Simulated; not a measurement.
## Simulated STM of Fe monolayer on Ag(111), started ferromagnetic

Wanted: filled- and empty-state images of Fe monolayer on Ag(111), started ferromagnetic.

Method: plane-wave DFT, PBE, built-in PAW, in the first sound run; inputs show where later runs differ.

## 1. The structure

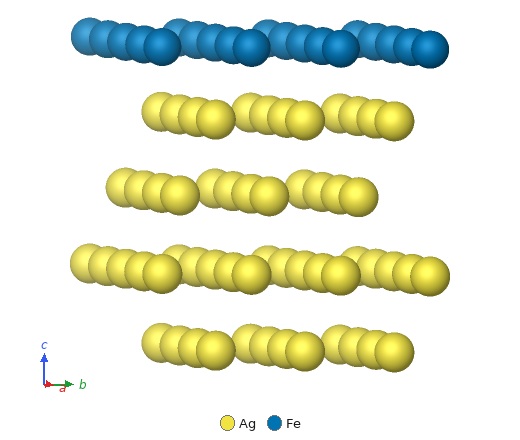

The starting structure, seen from the side, with the c axis up (silver yellow, iron blue). 2×3×1 cells are drawn. Some periodic images of atoms are drawn too.

The cell holds 10 atoms: 8 Ag and 2 Fe. Cell: a = 5.784 Å, b = 2.892 Å, c = 26.318 Å, α = 90.0°, β = 90.0°, γ = 60.0°. Vacuum lies along c.

As a file:

```cif
data_structure
_symmetry_space_group_name_H-M 'P 1'
_symmetry_Int_Tables_number 1
_cell_length_a 5.7841
_cell_length_b 2.8921
_cell_length_c 26.3184
_cell_angle_alpha 90.000
_cell_angle_beta 90.000
_cell_angle_gamma 60.000
_cell_volume 381.27
loop_
_atom_site_label
_atom_site_type_symbol
_atom_site_fract_x
_atom_site_fract_y
_atom_site_fract_z
_atom_site_occupancy
Ag1 Ag 0.33333 0.66667 0.32297 1
Ag2 Ag 0.83333 0.66667 0.32297 1
Ag3 Ag 0.00000 0.00000 0.41269 1
Ag4 Ag 0.50000 0.00000 0.41269 1
Ag5 Ag 0.16667 0.33333 0.50241 1
Ag6 Ag 0.66667 0.33333 0.50241 1
Ag7 Ag 0.33333 0.66667 0.59214 1
Ag8 Ag 0.83333 0.66667 0.59214 1
Fe9 Fe 0.00000 0.00000 0.67703 1
Fe10 Fe 0.50000 0.00000 0.67703 1
```

## 2. Relaxation

The structure is relaxed first, because levels and dipoles at a surface follow the positions of the outer atoms.

input.yaml reads:

```yaml
crystal:
  lattice:
    - [5.7841334701, 0.0, 0.0]
    - [1.4460333675, 2.504603262, 0.0]
    - [0.0, 0.0, 26.3184253813]
  atoms:
    - { symbol: Ag, position: [0.33333333, 0.66666667, 0.3229676501] }
    - { symbol: Ag, position: [0.83333333, 0.66666667, 0.3229676501] }
    - { symbol: Ag, position: [0.0, 0.0, 0.4126904419] }
    - { symbol: Ag, position: [0.5, 0.0, 0.4126904419] }
    - { symbol: Ag, position: [0.16666667, 0.33333333, 0.5024132337] }
    - { symbol: Ag, position: [0.66666667, 0.33333333, 0.5024132337] }
    - { symbol: Ag, position: [0.33333333, 0.66666667, 0.5921360255] }
    - { symbol: Ag, position: [0.83333333, 0.66666667, 0.5921360255] }
    - { symbol: Fe, position: [0.0, 0.0, 0.6770323499], spin: 3.0 }
    - { symbol: Fe, position: [0.5, 0.0, 0.6770323499], spin: 3.0 }
magnetization:
  spin_polarized: true
kpoints:
  mp_grid: { grid: [6, 11, 1] }
hamiltonian:
  xc: pbe
scf:
  occupations: { method: fermi_dirac, width: 0.1 }
  convergence: { dr2_threshold: 1.0e-08 }
efield:
  axis: 3
  dipole_correction: true
  ramp_position: 0.97
  ramp_width: 0.06
relax:
  f_tol: 0.015
  max_steps: 90
  constraints: [{ sites: [0, 1, 2, 3] }]
output:
  write_potential: true
  write_density: true
  volumetric_format: npy
```

Run with:

```sh
dft run input.yaml --threads 4 --pin off --max-ram 12288MiB --backend cpu --events-out ev --progress --plain --runs-dir out
```

Numbers of over 12 decimals in the logs are rounded to 6 here.

What it wrote:

```text
Warning: crystal.symmetry: narrowed to the stabiliser of the k-point mesh — unitary ops 4 → 2; excluded 2 operations that carry a point of the 6×11×1 mesh (shift [0, 0, 0]) off the mesh (the run samples exactly the mesh kpoints.mp_grid names, as under crystal.symmetry.detect: false, and its converged state has the mesh's symmetry, not the crystal's; ε∞, the Born charges and the force constants of a linear response (`dielectric:` by the response, `phonons.method: dfpt`) are averaged over those of the crystal's operations that the state keeps within a tolerance, where `mesh_tensors`, `unaveraged_element` or `gamma_mean_max_change_ev_ang2` stands beside them; [rest of the remark cut]
Engine: dft, x86_64-unknown-linux-gnu
Pseudopotentials: kind: paw
Pseudopotential: Ag, paw, valence charge 19, recommended cutoff 420 eV (normal), Ag.paw
Pseudopotential: Fe, paw, valence charge 16, recommended cutoff 420 eV (normal), Fe.paw
Functional definition: PBE
  parameter kappa = 0.804
  parameter beta = 0.066725
  exchange = pbe_x(kappa = kappa, mu = beta*pi^2/3)
  correlation = pbe_c(beta = beta)
Crystal: 10 atoms, lattice volume = 381.274 Å³
Basis set: ecut = 420 eV, 7467 PW (Γ), exchange–correlation on 80×40×360 points (8 copies of the dense FFT grid, shifted against one another)
Bands: 114, of which v1, the nominal top of the filled ones, is band 92 counted from 1 (91 counted from 0)
Symmetry: 2 space group operations
k-points: 34 of 66 (time reversal used)
Non-local potential: Ag, projectors of the file, l = 0: 3, l = 1: 2, l = 2: 2, l = 3: 1
Non-local potential: Fe, projectors of the file, l = 0: 3, l = 1: 2, l = 2: 3, l = 3: 1
PAW form: soft (Blöchl's): semilocal exchange-correlation on the pseudo side does not see the compensation charge
PAW one-centre angular grid: Ag, 590 points (default); XC on 64 Gauss nodes
PAW one-centre angular grid: Fe, 590 points (default); XC on 64 Gauss nodes
Initial density: superposition of atomic densities (neutral atoms: chi_scale 0, normalization atom)
Starting moments: Σ|m| = 6 μB on 2 of 10 sites
Initial wavefunctions: pseudopotential atomic-orbital guess
Functional: x = pbe(κ = 0.804, μ = 0.219515), c = pbe(β = 0.066725)
SCF iter   1: F=—  HF=-69682.790523 eV  |F-HF|=—  |Δ(HF+E_count)|=         —  Δρ=2.68e-2 (↑2.68e-2 ↓2.63e-2)  dr2=4.20e1  dr2_m=1.61e-1  M=5.619 μB ∫|m|=5.998 μB  β_m=1.00  ethr=3.10e-3  p=0.000 e·Å  D=4.69e-9 V/Å  ΔV_dip=-0.00 eV  dr2_dipole=1.61e1  V_vac-E_F(+/−)=5.16/5.16 eV  ⟨swp⟩=6.8  Hψ=30983  notcnv=0  defer=256
Mixer restart at iter 1: flushing history
efield: sawtooth ramp at fractional position 0.9700 (set: `efield.ramp_position`, or a place that a band, a saddle search or an elastic batch's reference lends), width 0.0600; the density the first Hamiltonian is built on has a dipole p = 0.000 e·Å; the dipole correction subtracts the counter field D = 4.69e-9 V/Å, which shifts the + side's vacuum level by -0.00 eV against the − side's; the planar-averaged density in the ramp window peaks in size at 1.2e-5 e/Å³
preconditioner: auto → LDOS  [metal: Δε(μ)=0.014 eV  Ē_g=7.985 eV  σ=0.100 eV  W_gap=0.04  n_scr=72 (ndim 8)  ℏωp=19.4 eV  f_vac=0.519  D(μ)=6.38/eV (n_scr^D=36)]
spin=Collinear: LDOS preconditioning applied to the charge; magnetization (m = ρ↑ − ρ↓) channel mixes plain (no charge-response kernel on spin).
SCF iter   2: F=—  HF=-69680.974473 eV  |F-HF|=—  |Δ(HF+E_count)|=    1.82e0  Δρ=1.23e-2 (↑1.23e-2 ↓1.01e-2)  dr2=1.19e1  dr2_m=2.84e-2  M=5.621 μB ∫|m|=6.241 μB  β_m=0.40  ethr=3.10e-3  p=-0.020 e·Å  D=-9.26e-3 V/Å  ΔV_dip=0.24 eV  dr2_dipole=4.79e0  V_vac-E_F(+/−)=5.07/4.82 eV  ⟨swp⟩=2.0  Hψ=13314  notcnv=0  defer=580
density mixer auto → msr1: a metal under ldos (density of states about μ 1.07 of a free-electron gas's, 72 screened modes)
SCF iter   3: F=—  HF=-69681.101178 eV  |F-HF|=—  |Δ(HF+E_count)|=   1.27e-1  Δρ=4.56e-3 (↑4.56e-3 ↓3.60e-3)  dr2=1.98e-1  dr2_m=2.49e-2  M=5.823 μB ∫|m|=6.521 μB  β_m=0.44  ethr=3.10e-3  p=-0.036 e·Å  D=-1.71e-2 V/Å  ΔV_dip=0.45 eV  dr2_dipole=6.25e-4  V_vac-E_F(+/−)=4.87/4.42 eV  ⟨swp⟩=2.0  Hψ=9680  notcnv=0  defer=578
SCF iter   4: F=—  HF=-69681.337077 eV  |F-HF|=—  |Δ(HF+E_count)|=         —  Δρ=5.21e-3 (↑3.51e-3 ↓5.21e-3)  dr2=3.37e-1  dr2_m=5.28e-2  M=6.070 μB ∫|m|=6.702 μB  β_m=0.44  ethr=1.07e-4  p=-0.029 e·Å  D=-1.36e-2 V/Å  ΔV_dip=0.36 eV  dr2_dipole=2.16e-1  V_vac-E_F(+/−)=4.73/4.38 eV  ⟨swp⟩=2.1  Hψ=12663  notcnv=0  defer=570
SCF iter   5: F=—  HF=-69681.370233 eV  |F-HF|=—  |Δ(HF+E_count)|=   3.32e-2  Δρ=2.77e-3 (↑1.86e-3 ↓2.77e-3)  dr2=1.28e-1  dr2_m=1.31e-2  M=6.065 μB ∫|m|=6.660 μB  β_m=0.66  ethr=1.07e-4  p=-0.020 e·Å  D=-9.40e-3 V/Å  ΔV_dip=0.25 eV  dr2_dipole=8.29e-2  V_vac-E_F(+/−)=4.66/4.41 eV  ⟨swp⟩=1.6  Hψ=8283  notcnv=0  defer=570
SCF iter   6: F=—  HF=-69681.396575 eV  |F-HF|=—  |Δ(HF+E_count)|=   2.63e-2  Δρ=5.22e-4 (↑5.22e-4 ↓4.02e-4)  dr2=3.81e-3  dr2_m=4.23e-4  M=6.056 μB ∫|m|=6.600 μB  β_m=0.83  ethr=6.96e-5  p=-0.005 e·Å  D=-2.45e-3 V/Å  ΔV_dip=0.06 eV  dr2_dipole=2.14e-3  V_vac-E_F(+/−)=4.51/4.45 eV  ⟨swp⟩=1.9  Hψ=9072  notcnv=0  defer=572
SCF iter   7: F=—  HF=-69681.398534 eV  |F-HF|=—  |Δ(HF+E_count)|=   1.96e-3  Δρ=2.20e-4 (↑1.50e-4 ↓2.20e-4)  dr2=6.93e-4  dr2_m=1.39e-5  M=6.054 μB ∫|m|=6.580 μB  β_m=0.71  ethr=2.07e-6  p=0.001 e·Å  D=4.04e-4 V/Å  ΔV_dip=-0.01 eV  dr2_dipole=9.93e-5  V_vac-E_F(+/−)=4.43/4.44 eV  ⟨swp⟩=2.1  Hψ=12712  notcnv=0  defer=572
SCF iter   8: F=—  HF=-69681.398455 eV  |F-HF|=—  |Δ(HF+E_count)|=   7.92e-5  Δρ=5.23e-5 (↑5.23e-5 ↓4.86e-5)  dr2=4.19e-5  dr2_m=1.06e-6  M=6.055 μB ∫|m|=6.579 μB  β_m=0.73  ethr=3.77e-7  p=0.003 e·Å  D=1.25e-3 V/Å  ΔV_dip=-0.03 eV  dr2_dipole=2.24e-7  V_vac-E_F(+/−)=4.41/4.44 eV  ⟨swp⟩=2.0  Hψ=12019  notcnv=0  defer=572
SCF iter   9: F=—  HF=-69681.398460 eV  |F-HF|=—  |Δ(HF+E_count)|=   5.66e-6  Δρ=2.55e-5 (↑2.55e-5 ↓2.10e-5)  dr2=9.81e-6  dr2_m=9.67e-7  M=6.056 μB ∫|m|=6.579 μB  β_m=0.87  ethr=2.28e-8  p=0.003 e·Å  D=1.54e-3 V/Å  ΔV_dip=-0.04 eV  dr2_dipole=3.07e-6  V_vac-E_F(+/−)=4.40/4.44 eV  ⟨swp⟩=2.5  Hψ=14052  notcnv=0  defer=572
SCF iter  10: F=—  HF=-69681.398464 eV  |F-HF|=—  |Δ(HF+E_count)|=   3.90e-6  Δρ=1.54e-5 (↑1.54e-5 ↓1.51e-5)  dr2=6.23e-6  dr2_m=2.93e-8  M=6.056 μB ∫|m|=6.580 μB  β_m=0.68  ethr=5.33e-9  p=0.004 e·Å  D=1.75e-3 V/Å  ΔV_dip=-0.05 eV  dr2_dipole=1.17e-9  V_vac-E_F(+/−)=4.40/4.44 eV  ⟨swp⟩=2.1  Hψ=13015  notcnv=0  defer=572
[...]
SCF iter   4: F=—  HF=-69681.421581 eV  |F-HF|=—  |Δ(HF+E_count)|=   5.57e-4  Δρ=2.41e-4 (↑2.41e-4 ↓1.80e-4)  dr2=3.74e-4  dr2_m=9.87e-5  M=6.054 μB ∫|m|=6.572 μB  β_m=0.59  ethr=9.47e-7  p=0.006 e·Å  D=3.01e-3 V/Å  ΔV_dip=-0.08 eV  dr2_dipole=2.08e-4  V_vac-E_F(+/−)=4.37/4.45 eV  ⟨swp⟩=2.0  Hψ=9921  notcnv=0  defer=558
SCF iter   5: F=—  HF=-69681.421740 eV  |F-HF|=—  |Δ(HF+E_count)|=   1.59e-4  Δρ=5.72e-5 (↑4.65e-5 ↓5.72e-5)  dr2=2.37e-4  dr2_m=3.72e-6  M=6.053 μB ∫|m|=6.573 μB  β_m=0.68  ethr=2.03e-7  p=0.006 e·Å  D=2.66e-3 V/Å  ΔV_dip=-0.07 eV  dr2_dipole=1.71e-4  V_vac-E_F(+/−)=4.38/4.45 eV  ⟨swp⟩=2.0  Hψ=11352  notcnv=0  defer=557
SCF iter   6: F=—  HF=-69681.421756 eV  |F-HF|=—  |Δ(HF+E_count)|=   1.66e-5  Δρ=4.40e-5 (↑4.40e-5 ↓3.55e-5)  dr2=1.38e-4  dr2_m=1.90e-6  M=6.053 μB ∫|m|=6.573 μB  β_m=0.67  ethr=1.29e-7  p=0.005 e·Å  D=2.48e-3 V/Å  ΔV_dip=-0.07 eV  dr2_dipole=9.62e-5  V_vac-E_F(+/−)=4.38/4.45 eV  ⟨swp⟩=1.2  Hψ=7767  notcnv=0  defer=556
SCF iter   7: F=—  HF=-69681.421761 eV  |F-HF|=—  |Δ(HF+E_count)|=   4.46e-6  Δρ=1.43e-5 (↑1.43e-5 ↓1.01e-5)  dr2=3.49e-6  dr2_m=2.26e-7  M=6.053 μB ∫|m|=6.574 μB  β_m=0.66  ethr=7.50e-8  p=0.005 e·Å  D=2.18e-3 V/Å  ΔV_dip=-0.06 eV  dr2_dipole=1.52e-6  V_vac-E_F(+/−)=4.39/4.45 eV  ⟨swp⟩=2.0  Hψ=8990  notcnv=0  defer=556
SCF iter   8: F=—  HF=-69681.421761 eV  |F-HF|=—  |Δ(HF+E_count)|=   3.11e-7  Δρ=5.60e-6 (↑4.69e-6 ↓5.60e-6)  dr2=4.60e-7  dr2_m=2.67e-8  M=6.053 μB ∫|m|=6.574 μB  β_m=0.65  ethr=1.90e-9  p=0.004 e·Å  D=2.10e-3 V/Å  ΔV_dip=-0.06 eV  dr2_dipole=1.55e-7  V_vac-E_F(+/−)=4.39/4.45 eV  ⟨swp⟩=2.0  Hψ=11685  notcnv=0  defer=556
SCF iter   9: F=—  HF=-69681.421761 eV  |F-HF|=—  |Δ(HF+E_count)|=   3.79e-8  Δρ=2.54e-6 (↑2.52e-6 ↓2.54e-6)  dr2=1.75e-7  dr2_m=4.28e-9  M=6.053 μB ∫|m|=6.574 μB  β_m=0.62  ethr=2.50e-10  p=0.004 e·Å  D=2.06e-3 V/Å  ΔV_dip=-0.05 eV  dr2_dipole=7.45e-8  V_vac-E_F(+/−)=4.39/4.45 eV  ⟨swp⟩=2.0  Hψ=12102  notcnv=0  defer=556
SCF iter  10: F=—  HF=-69681.421761 eV  |F-HF|=—  |Δ(HF+E_count)|=   2.23e-9  Δρ=8.44e-7 (↑4.76e-7 ↓8.44e-7)  dr2=1.73e-8  dr2_m=6.97e-10  M=6.053 μB ∫|m|=6.574 μB  β_m=0.68  ethr=9.49e-11  p=0.004 e·Å  D=2.04e-3 V/Å  ΔV_dip=-0.05 eV  dr2_dipole=3.29e-9  V_vac-E_F(+/−)=4.39/4.45 eV  ⟨swp⟩=2.0  Hψ=11254  notcnv=0  defer=555
SCF iter  11: F=—  HF=-69681.421761 eV  |F-HF|=—  |Δ(HF+E_count)|=   1.36e-8  Δρ=9.03e-7 (↑4.42e-7 ↓9.03e-7)  dr2=1.91e-8  dr2_m=5.02e-10  M=6.053 μB ∫|m|=6.574 μB  β_m=0.77  ethr=9.42e-12  p=0.004 e·Å  D=2.03e-3 V/Å  ΔV_dip=-0.05 eV  dr2_dipole=7.16e-9  V_vac-E_F(+/−)=4.39/4.45 eV  ⟨swp⟩=2.0  Hψ=11310  notcnv=0  defer=555
SCF iter  12: F=-69681.421761 eV  HF=-69681.421761 eV  |F-HF|=3.54e-9  |Δ(HF+E_count)|=   5.38e-9  Δρ=2.88e-7 (↑1.66e-7 ↓2.88e-7)  dr2=2.91e-9  dr2_m=8.62e-11  M=6.053 μB ∫|m|=6.574 μB  ethr=5.43e-12  p=0.004 e·Å  D=2.03e-3 V/Å  ΔV_dip=-0.05 eV  dr2_dipole=1.25e-9  V_vac-E_F(+/−)=4.39/4.45 eV  ⟨swp⟩=6.4  Hψ=41911  notcnv=0
SCF 3 converged in 12 iterations: F = -69681.421761 eV  dr2 = 2.91e-9
relax step   3: F+E_penalty+E_count = -69681.42176106 eV  Δ(F+E_penalty+E_count) = -5.634e-3 eV  max|allowed force component| = 9.919e-3 eV/Å  Δτ_max = 0.0687 Å  (12 SCF iters, accepted)
NSCF: frozen V_eff on 34 k-points
the search or the solves at the SCF's close seem to have found levels that the self-consistency loop had missed (the run counts 1). By its estimate they hold under 1e-12 electrons; where the run keeps them, the occupations were computed again with them
WARN: The output density's exchange-correlation potential varies sharply where the density is thin. Do not read a vacuum level from v_tot or v_xc, or from such a field of the output density. On a cell that repeats whose density bears no net charge and no dipole along the vacuum's axis use v_es (v_loc + v_h of the components); under efield.dipole_correction with no amplitude use v_es + v_field, which holds any externa [...]
SCF converged after 12 iterations
Magnetization: 6.0527 μB (95.0264 up, 88.9736 down)
Absolute magnetization: 6.5779 μB (∫|ρ↑−ρ↓|, with the PAW one-centre terms)
Spin contamination: 0.4203 ħ² per cell (⟨S²⟩ above its minimum at these occupations)
Per-site moments (μB) at R_I (Å): [(-0.00268621, 1.192978), (-0.00268621, 1.192978), (-0.00197911, 1.192978), (-0.00197911, 1.192978), (-0.00504602, 1.192978), (-0.00504602, 1.192978), (0.00792857, 1.142175), (0.00792857, 1.142175), (3.074783, 1.142175), (3.074783, 1.142175)]
Free energy (F): -69681.421761 eV
Harris-Foulkes:  -69681.421761 eV  (|F-HF|=3.54e-9)
Internal energy: -69681.183692 eV  (E = F + TS)
E sigma→0 (E₀):  -69681.302726 eV
Entropy (-TS):   -0.238069 eV (-23.807 meV/atom)
Fermi energy:    4.878962 eV
Dipole field:    D = 0.002066 V/Å  (p = 0.004352 e·Å, saw-weighted, corrected)
Work function:   Φ+ = 4.3940 eV   Φ− = 4.4483 eV
Levels:          The Fermi level and band energies are counted from a zero that moves with the ramp; work functions are not
--- Per-component energies (eV) ---
  E_band       = -4633.498153
  E_kinetic    = 4901.248253
  E_local      = -318278.069979  (includes V_loc(G=0)·N_el)
  E_nonlocal   = 1093.419101
  E_hartree    = 156861.858685
  E_xc         = -1705.134925
  E_vxc        = -2169.624353  (∫ρ·V_xc dr)
  E_paw        = -33957.363629  (= ΣΔE_a)
  E_vpaw       = -3904.208827  (= ΣTr[D̂ρ^β])
  E_aug_tail   = 0.004312  (compensation charges beyond the density's cutoff)
  E_efield     = 0.000004  (sawtooth field / dipole correction)
  E_vefield    = 0.023087  (∫n·V_field dr)
  E_ewald      = 121402.854486
  E_smearing   = -0.238069  (= −TS)
  E_closure    = -0.000000  (closes the sum)
  Σ components = -69681.421761   (vs F -69681.421761, Δ=0.00e0)
--- Forces (eV/Å), atoms counted from 1 ---
  atom   1  Ag    -0.00076045     0.00116183    -0.15772934
  atom   2  Ag    -0.00076045     0.00116183    -0.15772934
  atom   3  Ag     0.00213102    -0.00367478     0.15601463
  atom   4  Ag     0.00213102    -0.00367478     0.15601463
  atom   5  Ag     0.00001858     0.00010541    -0.00745623
  atom   6  Ag     0.00001858     0.00010541    -0.00745623
  atom   7  Ag    -0.00102022     0.00188859     0.00991875
  atom   8  Ag    -0.00102022     0.00188859     0.00991875
  atom   9  Fe    -0.00036895     0.00051895    -0.00075659
  atom  10  Fe    -0.00036895     0.00051895    -0.00075659
  max |Σ_I F_I| component: 1.76e-5 eV/Å
--- Band table (eV; the first three rows and the last of 68) ---
  k-point 0 ↑: bands = [... 88 lower, 2.4447, 2.4711, 2.6988, 2.8127, 2.8142, 3.4314, 4.0614, 4.7970, ... 18 higher]
  k-point 1 ↑: bands = [... 88 lower, 2.5099, 2.6094, 2.6441, 2.7135, 2.8094, 3.2180, 4.4134, 4.6279, ... 18 higher]
  k-point 2 ↑: bands = [... 88 lower, 2.4572, 2.5412, 2.6830, 2.8083, 2.8370, 3.4414, 4.4881, 4.9212, ... 18 higher]
  k-point 33 ↓: bands = [... 88 lower, 5.0966, 5.3598, 5.3726, 5.4421, 5.6618, 6.3972, 6.5006, 6.9932, ... 18 higher]
--- Relaxed structure (3 steps of the walk, 3 accepted, 0 SCFs on fresh bases) ---
  F+E_penalty+E_count = -69681.42176106 eV   max|allowed force component| = 9.919e-3 eV/Å
  atoms:
    - { symbol: Ag, position: [0.33333333, 0.66666667, 0.3229676501] }
    - { symbol: Ag, position: [0.833333, 0.66666667, 0.3229676501] }
    - { symbol: Ag, position: [0.0, 0.0, 0.412690] }
    - { symbol: Ag, position: [0.500000, 0, 0.412690] }
    - { symbol: Ag, position: [0.165452, 0.335913, 0.504539] }
    - { symbol: Ag, position: [0.665452, 0.335913, 0.504539] }
    - { symbol: Ag, position: [0.330169, 0.672991, 0.596584] }
    - { symbol: Ag, position: [0.830169, 0.672991, 0.596584] }
    - { symbol: Fe, position: [-0.00284861, 0.00575249, 0.680556] }
    - { symbol: Fe, position: [0.497151, 0.00575249, 0.680556] }
```

The job ended after 7.5 min (4 threads of AMD EPYC 7R43, shared host; peak memory 2.5 GiB).

Step by step:

| step | energy less that of the first step (eV) | largest force component (eV/Å) |
| --- | --- | --- |
| 1 | 0.0000 | 0.2621 |
| 2 | -0.0177 | 0.1084 |
| 3 | -0.0233 | 0.0099 |

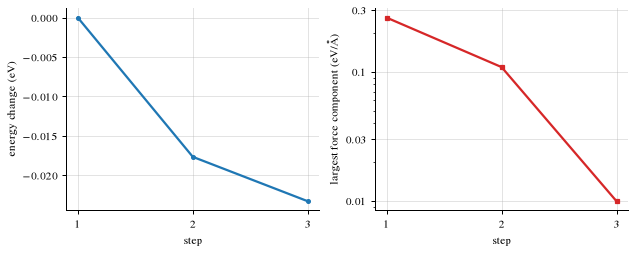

Energy and largest force along the relaxation.

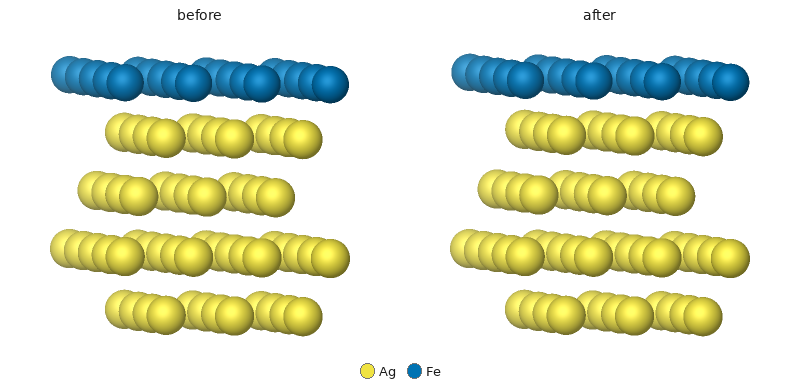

The structure before and after the relaxation, drawn at the same scale.

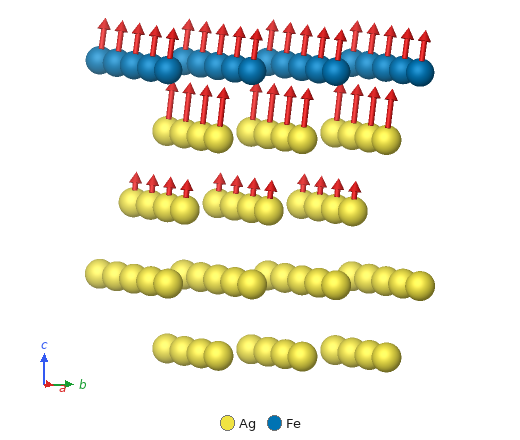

Displacements in the relaxation, exaggerated; the longest in the cell stands for 0.12 Å. 2×3×1 cells are drawn. Some periodic images of atoms are drawn too.

The atoms that moved most (Å):

| atom | dx | dy | dz | length |
| --- | --- | --- | --- | --- |
| Ag8 | -0.009 | 0.016 | 0.117 | 0.118 |
| Ag7 | -0.009 | 0.016 | 0.117 | 0.118 |
| Fe10 | -0.008 | 0.014 | 0.093 | 0.094 |
| Fe9 | -0.008 | 0.014 | 0.093 | 0.094 |
| Ag6 | -0.003 | 0.006 | 0.056 | 0.056 |
| Ag5 | -0.003 | 0.006 | 0.056 | 0.056 |

This step gave:

| Property | Result |
| --- | --- |
| energy at zero smearing | -69681.3027 eV |
| total moment | 6.053 μB |
| work function, upper face | 4.394 eV |
| work function, lower face | 4.448 eV |
| dipole along the normal | 0.004352 e·Å |
| step between the vacuum levels | -0.05432 eV |

Site moment by atom:

| atom | site moment (μB) |
| --- | --- |
| Ag1 | 0.00 |
| Ag2 | 0.00 |
| Ag3 | 0.00 |
| Ag4 | 0.00 |
| Ag5 | -0.01 |
| Ag6 | -0.01 |
| Ag7 | 0.01 |
| Ag8 | 0.01 |
| Fe9 | 3.07 |
| Fe10 | 3.07 |

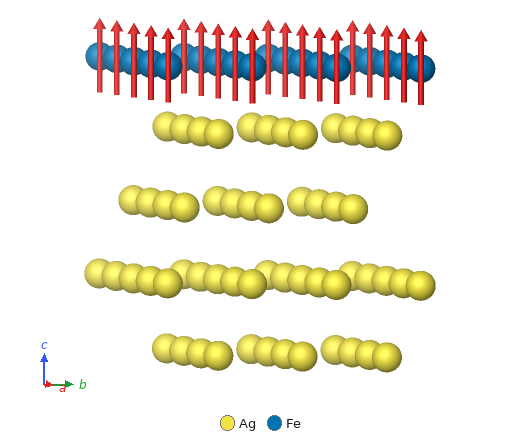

Site moment as arrows, the longest 3.07 μB. Up and down stand for the sign. Arrows give size and sign along the axis of quantisation, drawn up and down the page. 2×3×1 cells are drawn. Some periodic images of atoms are drawn too.

The relaxation took 3 steps and lowered the energy by 0.023 eV; the largest force on the free atoms ends at 0.0099 eV/Å.

The work function of the upper face is 4.39 eV.

(Continued in part 2 of 3.)

[Logs are printed without paths, hosts, clocks, repeated set-up lines and the standing remarks that a program may print on its own settings, such as how far it seeks lower states.]

[Hosts, paths, dates, database ids (printed as entryN), source tags and the programs' standing remarks are cut or masked in the printed files.]
